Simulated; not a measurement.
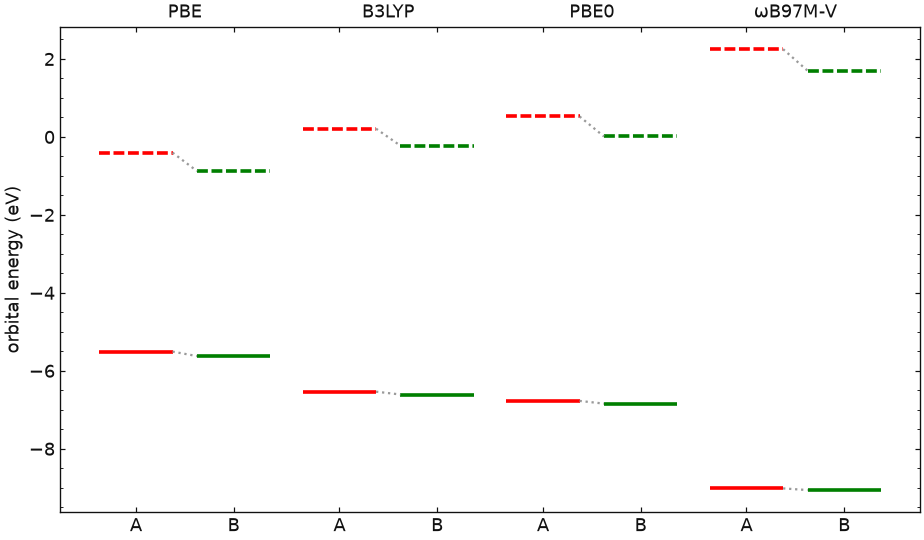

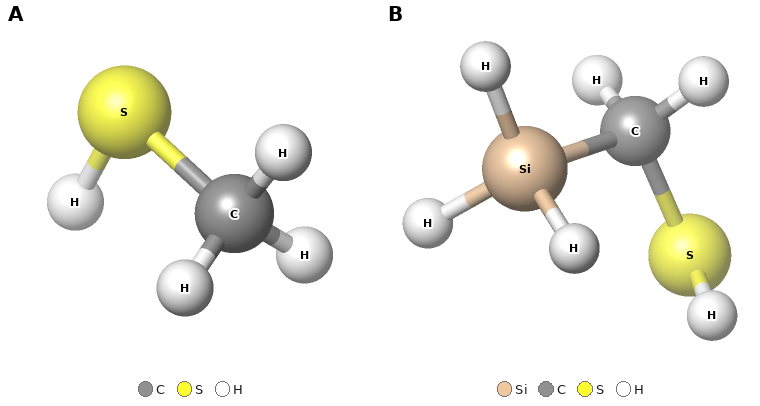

One change: A, CH₄S (SMILES CS), becomes B, CH₆SSi (SMILES [SiH3]CS). H on C is replaced by SiH₃. HOMO (solid) and LUMO (dashed) computed in def2-TZVPP at PBE0-D4/def2-TZVP geometries, both minima by their frequencies, gas phase. Empty levels above zero depend strongly on the basis.

What does the change do to HOMO and LUMO?

PBE: the HOMO falls by 0.11 eV, the LUMO falls by 0.47 eV, and the separation goes from 5.11 to 4.75 eV. B3LYP: the HOMO falls by 0.07 eV, the LUMO falls by 0.44 eV, and the separation goes from 6.75 to 6.38 eV. PBE0: the HOMO falls by 0.07 eV, the LUMO falls by 0.51 eV, and the separation goes from 7.30 to 6.85 eV. ωB97M-V: the HOMO falls by 0.04 eV, the LUMO falls by 0.55 eV, and the separation goes from 11.27 to 10.76 eV.

Do the functionals agree on the effect?

They agree on the direction for both levels; the HOMO shift lies between −0.11 and −0.04 eV and the LUMO shift between −0.55 and −0.44 eV, while the separations themselves differ by up to 6.2 eV between functionals.
